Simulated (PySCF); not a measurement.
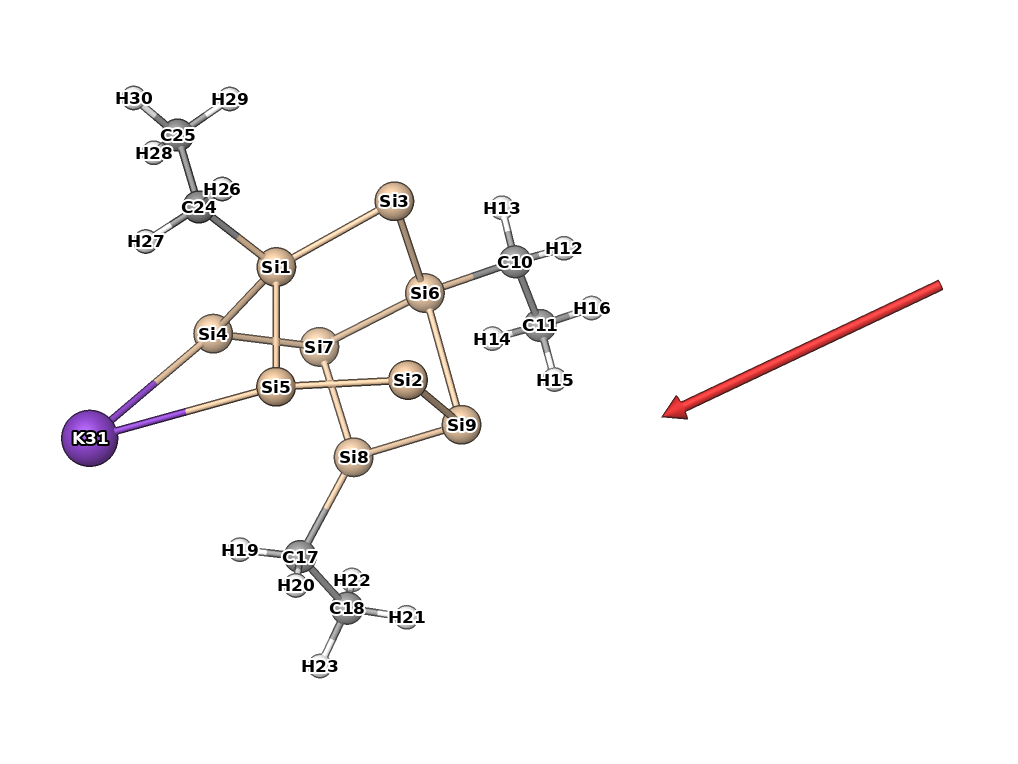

The arrow beside the molecule shows the direction of the dipole moment, from the negative to the positive end (its length means nothing). Computed geometry: GFN2-xTB optimisation. No frequency run is at hand to confirm it as a minimum. Level of theory: PBE0/def2-SVP, gas phase (PySCF 2.14.0).

### Estimate the dipole moment.

12.99 D; it points from the side of H16 to the side of K31 (the outermost atoms at the two ends).

The geometry is semi-empirical. Around K, Si such bond lengths and angles can be off by a tenth of an ångström or more and by several degrees, and values that hang on the shape move with them.

Timing: the PySCF run behind this (31 atoms in its input) took 5.3 min of wall time on one thread of Arm Neoverse N1, with a peak memory of 0.67 GiB. The host was shared, so the time is rough.
